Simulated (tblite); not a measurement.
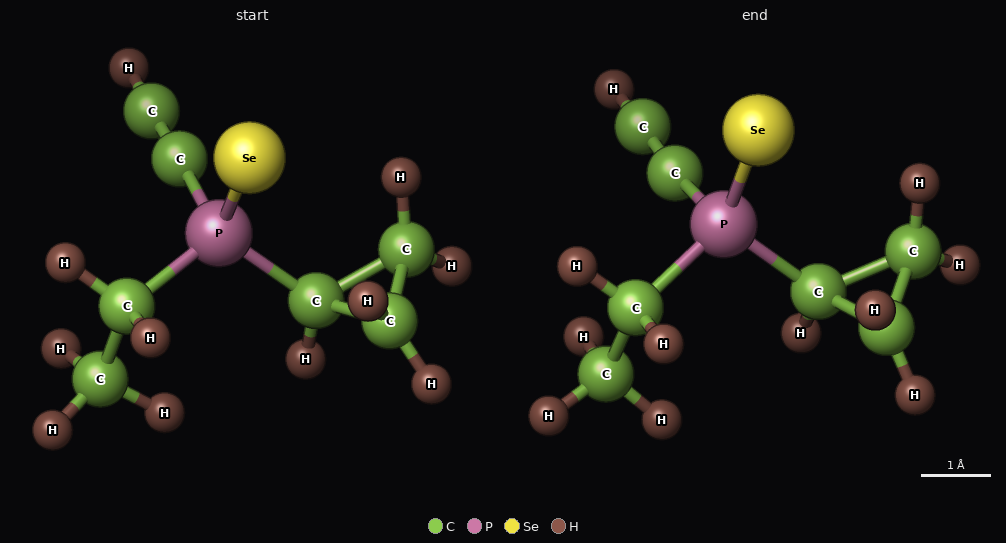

The structure of C7H11PSe before (left) and after (right) a relaxation, at one scale.

Style: ball-and-stick. Shown at a tilt.

Level of theory: tblite, GFN2-xTB geometry optimisation, gas phase. 

Describe what moved and what it gained.

The largest move after the best rigid fit is that of an H atom, 0.43 Å. Largest moves by element: H 0.43 Å, Se 0.41 Å, C 0.29 Å, P 0.18 Å. Near-neighbour distances that change, for instance: P–Se 2.035 → 2.089 Å, C–H 1.128 → 1.089 Å, C–H 1.116 → 1.080 Å, C–P 1.820 → 1.843 Å. Among the angles between lasting bonds that change: Se–P–C 101.4° → 113.4°, C–P–C 111.4° → 103.2°, C–C–H 111.9° → 119.3°. Over 107 geometry steps the energy falls by 68.6 kJ/mol.

Cost: the GFN2-xTB geometry optimisation behind this (20 atoms in its input) took 3.3 s of wall time on one thread of Intel Xeon at 2.5 GHz, with a peak memory of 0.18 GiB. The host was shared with other jobs.
